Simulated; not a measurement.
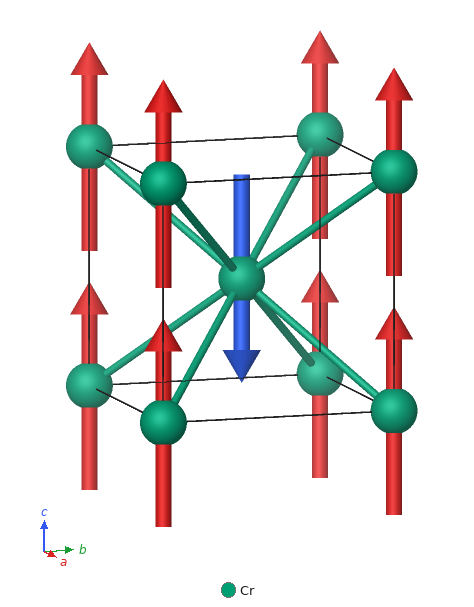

Shown here is a ball-and-stick view of the crystal, taken slightly off an axis. The cell (the run's own, in a reduced setting) is outlined; an atom on or near a face, edge or corner is repeated at each equivalent position. Arrows are the site magnetic moments above 0.25 μB; longer means larger, and red and blue are up and down (without spin-orbit coupling the axis itself is arbitrary).

This is the state reached for Cr. Electronic-structure method: DFT PBE, scalar-relativistic, plane waves, PAW. Parameters: E_cut = 600 eV, k-points about 0.22 Å⁻¹ apart, Gaussian smearing of 0.05 eV, collinear spins.

**What order do the moments form, and how large are they?**

Antiferromagnetic (within this cell). Site moments: 1 Cr +0.9 μB and 1 Cr −0.9 μB. The net spin moment of the whole cell is 0.0 μB.

Provenance: the standard structure of this element. Earlier steps of the study may have refined or changed the cell and positions. It went into a calculation with the program.

A run of the PBE single point behind this (2 atoms in its input) took 11 s of wall time on 2 threads (processor not recorded). The program was a development build.
